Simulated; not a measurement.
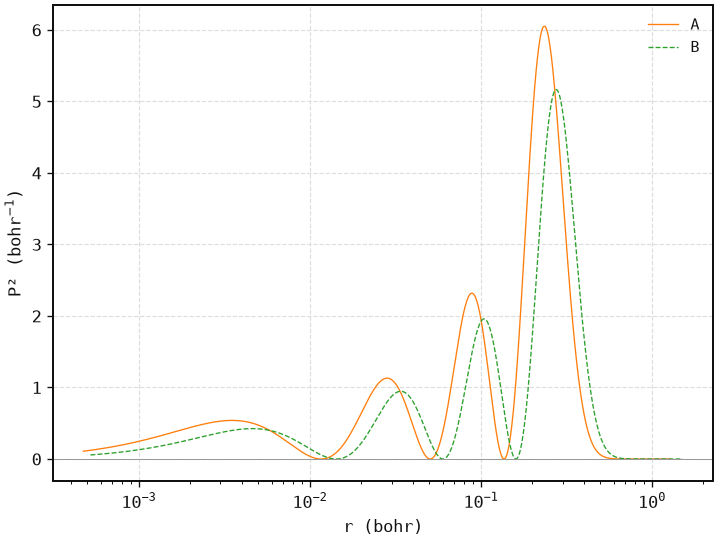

Two nuclei with the same 46 electrons, [Kr] 4d10, were computed: Cm⁵⁰⁺; Sg⁶⁰⁺. The calculation used the in-house radial solver at this level: scalar-relativistic Kohn-Sham, r2SCAN, spin-unpolarised, spherical densities, finite nucleus.

The plot shows P² of the 4s orbital in both runs (large components where relativistic).

Q: Assign A and B.

Answer: A is Sg⁶⁰⁺ (⟨r⟩ = 0.240 bohr, eigenvalue −5336 eV); B is Cm⁵⁰⁺ (⟨r⟩ = 0.282 bohr, eigenvalue −3810 eV). The larger nuclear charge pulls the orbital in.

Timing: of two timed runs behind this, the shorter took 0.1 s of wall time and the longer 0.11 s, on one thread (processor not recorded).
